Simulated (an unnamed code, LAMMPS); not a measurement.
# Glassy 32SiO2-46B2O3-11MgO-11CaO (mol %) (137 atoms): a short ab initio trajectory, part 3 of 3

Wanted: a short trajectory of glassy 32SiO2-46B2O3-11MgO-11CaO (mol %) (137 atoms) with its pair distributions.

unnamed code; Kohn-Sham DFT, PBE, PAW (set soft_2), plane waves.

The cell: 12 Si, 34 B, 4 Mg, 4 Ca and 83 O. The quench rate of 10 K/ps far exceeds what a furnace or splat quench reaches. The network of bonds at the start is that of the classical potential that made the cell. Only the Γ point is sampled, in a cell whose shortest periodic width is 12 Å.

So far, density (g/cm³): step 5 (local order late in the run) 2.46.

## (6) Single point at the last frame

The last frame is solved once more, with the analyses that the dynamics left out.

Contents of input.yaml:

```yaml
crystal:
  lattice:
    - [11.55833, 0.0, 0.0]
    - [0.0, 11.55833, 0.0]
    - [0.0, 0.0, 11.55833]
  atoms:
    - { symbol: Si, position: [0.96658, 0.12203, 0.69537] }
    - { symbol: Si, position: [0.06835, 0.79931, 0.24263] }
    - { symbol: Si, position: [0.59678, 0.13539, 0.65928] }
    - { symbol: Si, position: [0.97048, 0.57154, 0.84371] }
    - { symbol: Si, position: [0.44446, 0.77267, 0.2899] }
    - { symbol: Si, position: [0.67502, 0.76294, 0.68849] }
    - { symbol: Si, position: [0.16525, 0.15325, 0.27518] }
    - { symbol: Si, position: [0.66878, 0.44017, 0.03231] }
    - { symbol: Si, position: [0.52718, 0.13141, 0.20013] }
    - { symbol: Si, position: [0.25201, 0.38502, 0.28116] }
    - { symbol: Si, position: [0.3809, 0.67513, 0.95127] }
    - { symbol: Si, position: [0.82327, 0.03282, 0.03556] }
    - { symbol: B, position: [0.73069, 0.55893, 0.83237] }
    - { symbol: B, position: [0.86467, 0.27162, 0.00341] }
    - { symbol: B, position: [0.35424, 0.00562, 0.33343] }
    - { symbol: B, position: [0.37537, 0.08578, 0.55781] }
    - { symbol: B, position: [0.78437, 0.86484, 0.4148] }
    - { symbol: B, position: [0.70516, 0.25172, 0.29862] }
    - { symbol: B, position: [0.99222, 0.95169, 0.87703] }
    - { symbol: B, position: [0.69262, 0.30679, 0.51287] }
    - { symbol: B, position: [0.28533, 0.76353, 0.63709] }
    - { symbol: B, position: [0.25475, 0.37268, 0.95057] }
    - { symbol: B, position: [0.97935, 0.02335, 0.20868] }
    - { symbol: B, position: [0.58456, 0.98451, 0.00783] }
    - { symbol: B, position: [0.45026, 0.31085, 0.06013] }
    - { symbol: B, position: [0.24728, 0.04598, 0.95685] }
    - { symbol: B, position: [0.78706, 0.48514, 0.62086] }
    - { symbol: B, position: [0.03899, 0.43568, 0.34312] }
    - { symbol: B, position: [0.67381, 0.79348, 0.23349] }
    - { symbol: B, position: [0.78233, 0.97371, 0.60787] }
    - { symbol: B, position: [0.15761, 0.7163, 0.47336] }
    - { symbol: B, position: [0.72883, 0.60077, 0.19616] }
    [... 99 atom lines left out ...]
    - { symbol: O, position: [0.53258, 0.93548, 0.91788] }
    - { symbol: O, position: [0.91766, 0.27675, 0.1141] }
    - { symbol: O, position: [0.9349, 0.26034, 0.71984] }
    - { symbol: O, position: [0.4443, 0.38197, 0.50644] }
    - { symbol: O, position: [0.49782, 0.7466, 0.41766] }
    - { symbol: O, position: [0.99922, 0.68264, 0.75615] }
kpoints:
  mp_grid: { grid: [1, 1, 1] }
hamiltonian:
  xc: pbe
scf:
  occupations: { method: gaussian, width: 0.05 }
output:
  forces: true
  stress: true
  populations: intrinsic
  dos:
    method: { smearing: { sigma: 0.1 } }
    de: 0.1
    projected: { site_lists: { B: [B], Ca: [Ca], Mg: [Mg], O: [O], Si: [Si] } }
  eigenvalues: true
  write_density: true
  write_potential: true
  volumetric_format: npy
  elf: true
```

The run is started by

```
$ dft run input.yaml --threads 4 --pin off --max-ram 8192MiB --backend cpu --events-out ev --progress --plain --runs-dir out
```

Numbers of over 12 decimals in the logs are rounded to 6 here.

The program printed:

```text
[...]
Crystal: 137 atoms, lattice volume = 1544.135 Å³
Basis set: ecut = 420 eV, 30215 PW (Γ), exchange–correlation on 160×160×160 points (8 copies of the dense FFT grid, shifted against one another)
Bands: 501, of which v1, the nominal top of the filled ones, is band 364 counted from 1 (363 counted from 0)
Symmetry: 1 space group operations
[...]
k-points: 1
[...]
SCF iter   1: F=—  HF=-75118.087271 eV  |F-HF|=—  |Δ(HF+E_count)|=         —  Δρ=3.11e-3  dr2=1.38e-1  ethr=1.77e-3  ⟨swp⟩=7.0  Hψ=2439  notcnv=0  defer=91
[...]
SCF iter   9: F=-75118.105889 eV  HF=-75118.105889 eV  |F-HF|=3.06e-8  |Δ(HF+E_count)|=   1.65e-8  Δρ=2.22e-6  dr2=7.36e-8  ethr=1.37e-11  ⟨swp⟩=19.0  Hψ=5002  notcnv=0
SCF 1 converged in 9 iterations: F = -75118.105889 eV  dr2 = 7.36e-8
[...]
SCF converged after 9 iterations
Free energy (F): -75118.105889 eV
[...]
Internal energy: -75118.105889 eV  (E = F + TS)
E sigma→0 (E₀):  -75118.105889 eV
Fermi energy:    6.210692 eV
[...]
--- Forces (eV/Å), atoms counted from 1 ---
  atom   1  Si     1.17414370     0.36515675     0.16793018
  atom   2  Si     3.06488339     0.40443539     1.05457136
  atom   3  Si    -0.60044085     0.41789234     0.98587135
  atom   4  Si     1.23993049    -0.42527204    -0.31235792
  atom   5  Si     0.53859147     0.21386043    -0.53330053
  atom   6  Si     0.04351631     0.70798958    -1.15425289
  atom   7  Si     0.66526920     1.60426690     1.20211283
  atom   8  Si    -1.39610359    -0.61526935    -1.19877865
  atom   9  Si    -1.60840106    -0.14606661    -2.20533042
  atom  10  Si     0.92820322    -1.06070018     0.02378341
  atom  11  Si     1.29509062     0.00011721     0.77705124
  atom  12  Si     0.57872869    -0.41547799    -1.90478208
  atom  13  B      2.21286052    -0.61906159    -1.12835285
  atom  14  B      0.32705678     0.43530698    -0.04119657
[...]
atom 136  O     -1.03139797     0.31175626     0.07526056
  atom 137  O     -0.23739672    -0.68454374     0.39891430
  max |Σ_I F_I| component: 1.40e-4 eV/Å
--- Stress (GPa, compression-positive) ---
        4.282637       0.698024       1.709093
        0.698024       0.867692       0.664924
        1.709098       0.664932       1.196938
  P = ⅓ Tr σ = 2.1158 GPa (21.158 kbar)
--- Band table (eV) ---
[...]
--- intrinsic populations: 137 sites ---
  site symbol       q [e]
     0     Si      2.2677
     1     Si      2.2262
     2     Si      2.3659
[...]
136      O      6.7101
  spilling = 0.000000 (of n_electrons = 728.000000)
```

The job ended after 31 s (4 threads of Arm Neoverse V2, shared host; peak memory 2.4 GiB; 2 min of CPU time).

Numbers from this run:

- free energy: -75118.1059 eV
- free energy per atom: -548.3073 eV/atom
- SCF cycles: 9
- pressure: 2.116 GPa
- r.m.s. force component: 0.9217 eV/Å
- longest force: 4.225 eV/Å
- Fermi energy: 6.211 eV
- gap (highest filled to lowest empty level): 3.934 eV

Length of the force by element:

```csv
element,coordination,atoms,mean length of the force (eV/Å),spread,least,most
B,all,34,1.64,0.762,0.441,3.16
Ca,all,4,0.668,0.447,0.167,1.28
Mg,all,4,1.01,0.483,0.454,1.76
O,all,83,1.31,0.747,0.243,4.22
Si,all,12,1.75,0.675,0.787,3.27
```

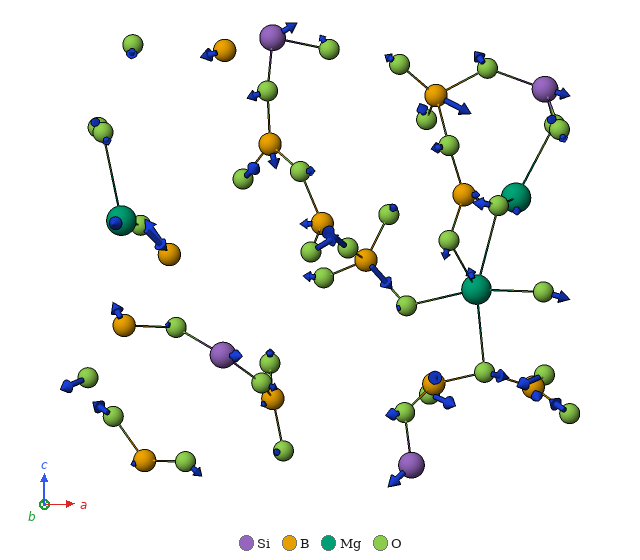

Forces as arrows; the longest in the cell is 4.22 eV/Å. Drawn is a slice 4 Å thick, seen along the normal of the ac plane. Bonds to atoms that aren't drawn are left out.

Intrinsic-atomic-orbital charges by element:

```csv
element,coordination,atoms,mean charge (e),spread,least,most
B,all,34,0.599,0.047,0.494,0.656
Ca,all,4,1.81,0.0106,1.80,1.82
Mg,all,4,1.65,0.0138,1.63,1.67
O,all,83,-0.663,0.143,-1.20,-0.418
Si,all,12,1.73,0.0404,1.63,1.77
```

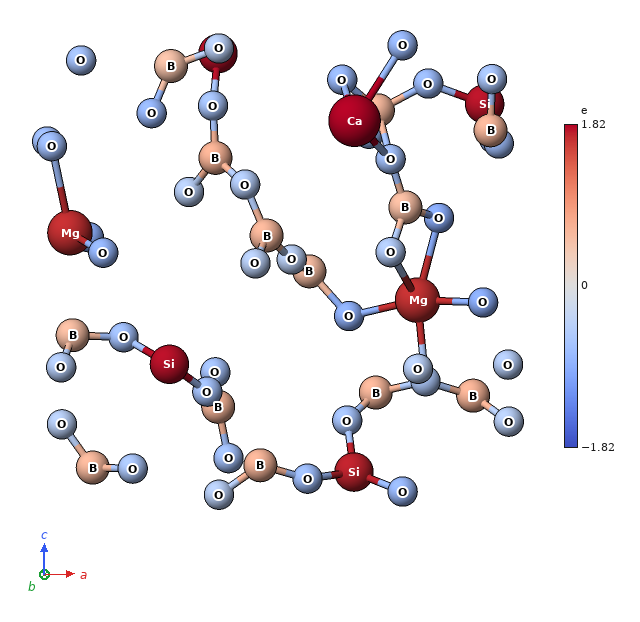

Atoms coloured by intrinsic-atomic-orbital charge. Drawn is a slice 4 Å thick, seen along the normal of the ac plane. Bonds to atoms that aren't drawn are left out.

States in the cell by windows of 1 eV, zero at the Fermi level; the larger projections on atomic orbitals stand beside the total:

```csv
from (eV),to (eV),total,O p,B p
-14,-13,1.2,0.8,0.0
-13,-12,19.9,13.9,1.1
-12,-11,24.2,16.9,2.2
-11,-10,34.2,24.1,4.7
-10,-9,42.6,30.2,7.4
-9,-8,32.8,23.6,6.0
-8,-7,42.5,31.6,6.8
-7,-6,61.1,50.2,5.1
-6,-5,78.9,70.7,2.7
-5,-4,87.3,82.4,1.3
-4,-3,57.9,55.4,0.9
-3,-2,14.5,13.8,0.3
-2,-1,0.9,0.8,0.0
-1,1,0.0,0.0,0.0
1,2,1.7,0.1,0.1
2,3,13.2,1.8,6.9
3,4,45.7,5.3,15.1
4,5,49.0,5.7,12.8
```

Between -26 and -14 eV lie 190 more states.

The stored curve holds about 688 of the 728 electrons; the rest, give or take the few that broadening carries across the Fermi level, lie in deeper levels below its range.

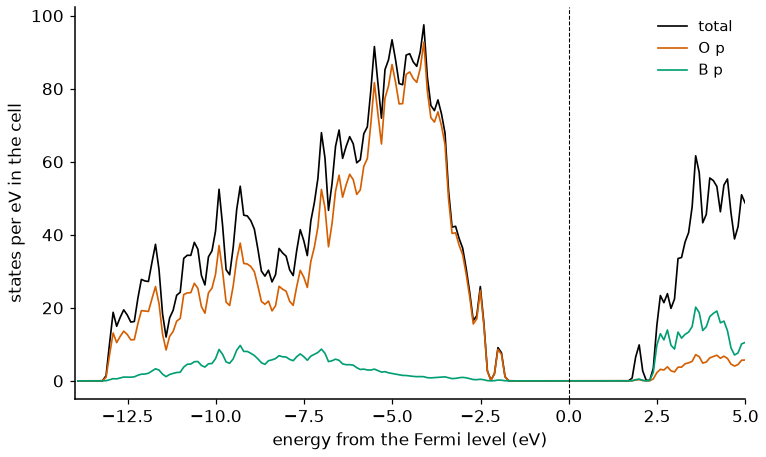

Total and projected density of states, with the broadening of the input.

The levels nearest the highest filled one (over half full), pooled over k-points and spins:

```csv
level less the highest filled one (eV),occupation
-0.857,2
-0.746,2
-0.595,2
-0.532,2
-0.474,2
0,2
3.93,0
4.48,0
4.56,0
4.63,0
4.77,0
4.79,0
```

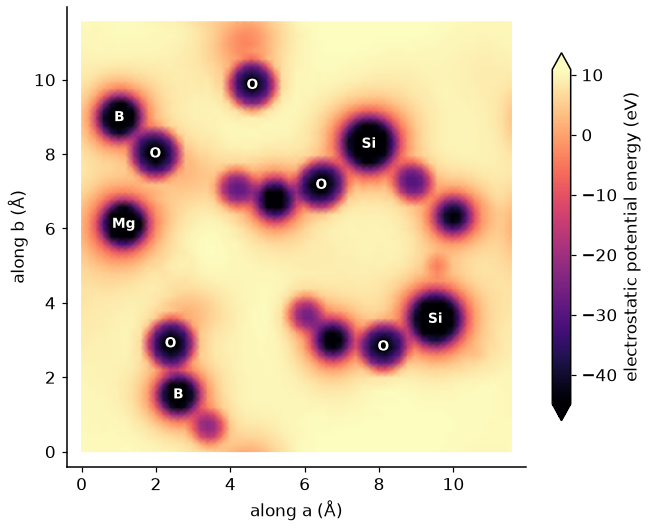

Electrostatic potential energy in the ab plane at fractional z = 0.036, with atoms of Si and B and Mg and O within 0.2 Å of it. With pseudopotentials it is smooth inside the atoms' cores, unlike the true potential. The map starts off the cell's origin, so that atoms lie inside it.

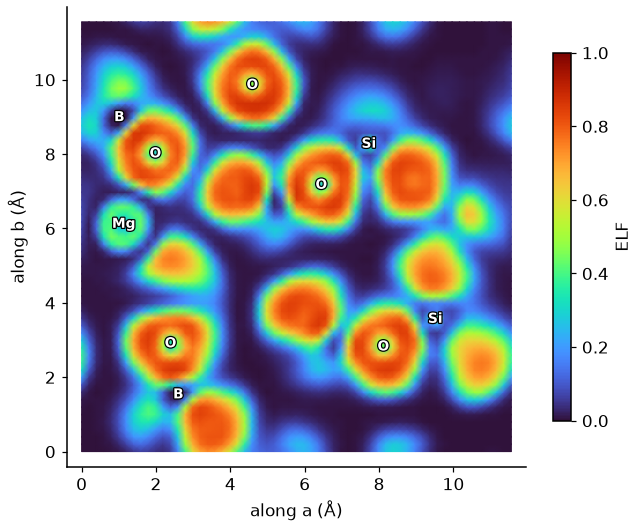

ELF in the ab plane at fractional z = 0.036, with atoms of Si and B and Mg and O within 0.2 Å of it. It is the smooth field of the valence electrons, not physical close to the nuclei. The map starts off the cell's origin, so that atoms lie inside it.

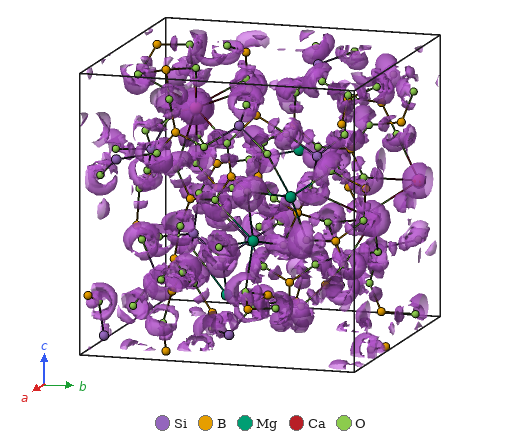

Surface of ELF = 0.82. Bonds to atoms that aren't drawn are left out.

Mean intrinsic-atomic-orbital charges: B +0.60, Ca +1.81, Mg +1.65, O -0.66, Si +1.73 e. The largest share in the top eV of filled states is O p (96 % of the projected weight), and in the lowest eV of empty states B p (58 % of the projected weight).

The surroundings of O100, which bears the longest force, nearest first, numbered as they follow in the input and with coordinates relative to it.

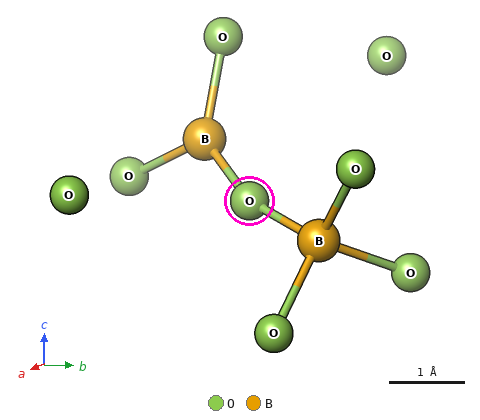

The atoms of the table, within 3.3 Å (arrows a, b, c point along x, y, z); some may hide others; the central atom is ringed.

```csv
atom,x,y,z,distance (Å),bonds,intrinsic-atomic-orbital charge (e),Fx,Fy,Fz (eV/Å)
O100,0.00,0.00,0.00,0.00,2,-0.42,-1.97,-3.33,1.70
B42,-0.71,-0.89,0.70,1.34,3,0.62,-1.09,0.09,-0.02
B37,0.54,1.17,-0.41,1.35,4,0.54,1.83,1.30,-2.06
O76,1.17,1.91,0.67,2.34,3,-0.76,0.32,0.53,0.37
O135,-1.08,-2.09,0.09,2.35,2,-0.44,1.91,1.33,0.97
O62,1.55,0.88,-1.55,2.36,2,-0.86,-0.25,-0.13,-0.06
O136,-0.47,2.13,-0.94,2.37,3,-0.82,-1.03,0.31,0.08
O92,-1.26,-0.81,2.02,2.52,2,-0.49,0.69,0.41,-0.01
O65,2.44,-1.72,0.32,3.00,3,-0.50,-0.23,-0.15,-0.93
O57,-2.58,1.05,1.67,3.25,2,-0.44,0.85,-2.04,1.15
```

The column of bonds counts only the pairs O-B within 1.83 Å, O-Si within 2.12 Å, O-Ca within 2.83 Å, O-Mg within 2.75 Å; other neighbours, such as metal atoms beside each other in a compound, aren't counted, and periodic images can show an atom twice.

## (7) Summary of results

```yaml
mean_temperature_second_half: 437.9 K
temperature_swing_second_half: 16.42 K
slope_of_the_conserved_energy_against_time_by_least_squares: -0.5002 meV/atom/ps
free_energy_per_atom: -548.3073 eV/atom
pressure: 2.116 GPa
r_m_s_force_component: 0.9217 eV/Å
spacing_of_highest_filled_and_lowest_empty_level: 3.934 eV
wall_time_of_the_3_dft_runs: 29 min
```

Over the second half of 158 fs the temperature averages 438 K with swings of 16 K r.m.s. The conserved energy stays within 0.20 meV/atom, peak to peak. The mean temperature of 438 K lies well off the 300 K of the input, so the thermostat hasn't yet brought the run to equilibrium. The run spans 0.16 ps, too short for its means to be equilibrium values. 88 % of the oxygens bridge two formers (Si and B) and 12 % are non-bridging. Between filled and empty levels lie 3.93 eV (at Γ alone); a semilocal functional tends to put such gaps too low. In a disordered cell it changes from sample to sample, and tail or defect levels can set it.

**Limits.** The stress is far from hydrostatic: its diagonal is 4.3, 0.9, 1.2 GPa, compression counted positive. The pressure of 2.1 GPa is that of one thermal frame at a volume set beforehand, without the kinetic term.

[Logs are printed without paths, hosts, clocks, repeated set-up lines and the standing remarks that a program may print on its own settings, such as how far it seeks lower states.]

[Hosts, paths, dates, database ids (printed as entryN), source tags and the programs' standing remarks are cut or masked in the printed files.]
